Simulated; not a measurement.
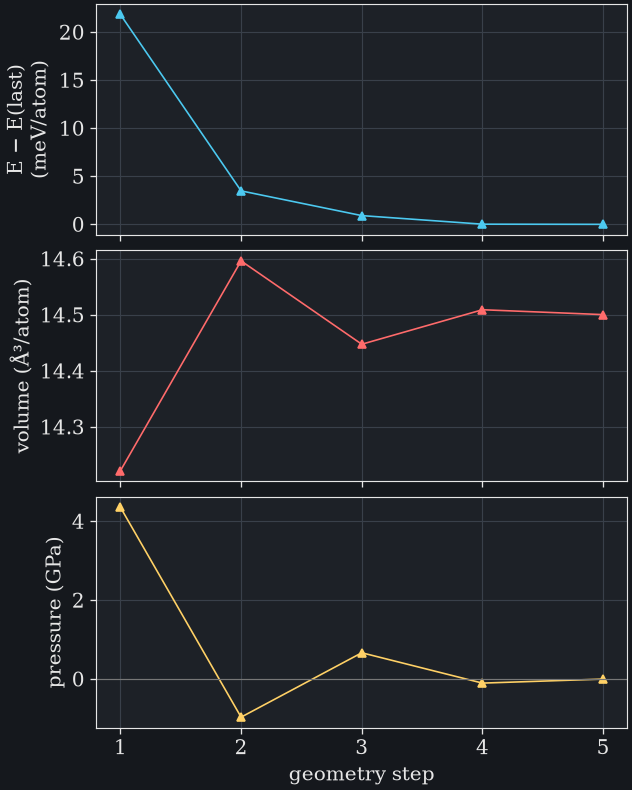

History of a geometry optimisation. Atoms and cell relax. A closing SCF on a freshly chosen basis isn't drawn.

```
crystal:
  lattice:
    - [4.279321, 0.0, 0.0]
    - [-2.139661, 3.706005, 0.0]
    - [0.0, 0.0, 5.380525]
  atoms:
    - { symbol: Ge, position: [0.3333, 0.6667, 0.75] }
    - { symbol: Ge, position: [0.6666, 0.3333, 0.25] }
    - { symbol: Ru, position: [0.3333, 0.6667, 0.25] }
    - { symbol: Ru, position: [0.6666, 0.3333, 0.75] }
    - { symbol: Al, position: [0.0, 0.0, 0.0] }
    - { symbol: Al, position: [0.0, 0.0, 0.5] }
  symmetry: { tolerance: 0.0003 }
kpoints:
  mp_grid: { grid: [5, 5, 4], shift: [0, 0, 0] }
magnetization:
  spin_polarized: false
scf:
  occupations: { method: fixed }
  max_iter: 60
hamiltonian:
  pseudopotentials: { kind: paw }
  xc: r2scan
basis:
  ecutwfc: 500
output:
  forces: true
  stress: true
  eigenvalues: true
relax:
  max_steps: 40
  cell: {}
```

Launched with:
```bash
dft run input.yaml --threads 1 --pin off --max-ram 2560MiB --backend cpu --events-out ev --progress --plain --runs-dir out
```

### How did the optimisation end?

The optimisation met its thresholds at geometry 5, counting the start as the first. The energy fell by about 22 meV/atom from the first step to the last. All forces vanish by symmetry, so only the cell moves.

### What happens to the cell?

The volume grows from 14.22 to 14.50 Å³ per atom (+2.0 %), overshooting to 14.60 at step 2, as the pressure goes from 4.4 GPa to about 0 GPa. The start was compressed.

### Is anything amiss with this input?

The input holds an odd setting (fixed occupations whatever the gap). The SCF closed; whether the result suffers isn't judged here.

Cost: the calculation behind this (6 atoms in its input) took 26 s of wall time on one thread of Intel Xeon 6975P-C (Granite Rapids), with a peak memory of 0.78 GiB. The host was shared with other jobs. The program was a development build.
